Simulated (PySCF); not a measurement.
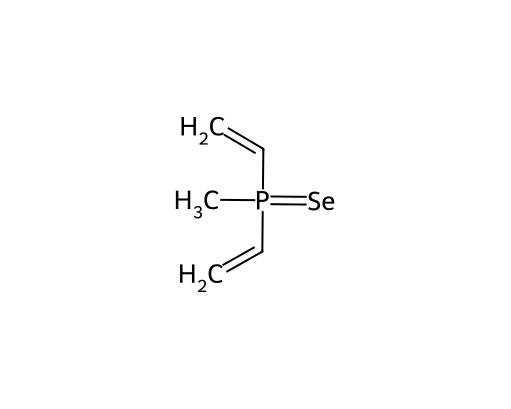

Structural formula above. The computed structure is the end point of a GFN2-xTB optimisation. No frequency run is at hand to confirm it as a minimum.

Describe the 3D structure.

The molecule is C5H9PSe. Its SMILES string is `C=CP(C)(=[Se])C=C`. It has no ring. Among its groups: alkene. This geometry has C1 symmetry. Coordination: 4 C trigonal planar; 1 P tetrahedral; 1 C tetrahedral.

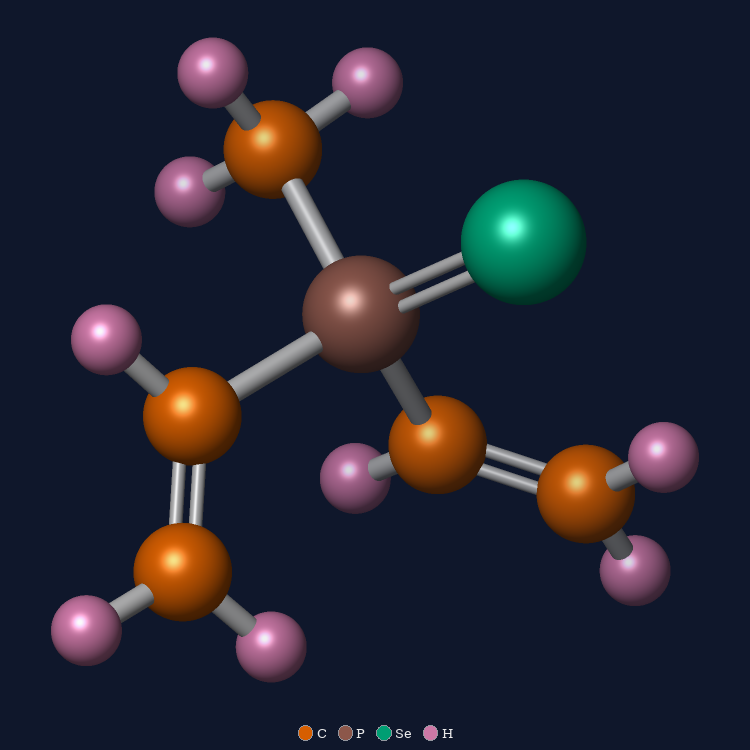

The TDDFT PBE0/def2-SVPD run behind this (16 atoms in its input) took 62 s of wall time on one thread (processor not recorded).
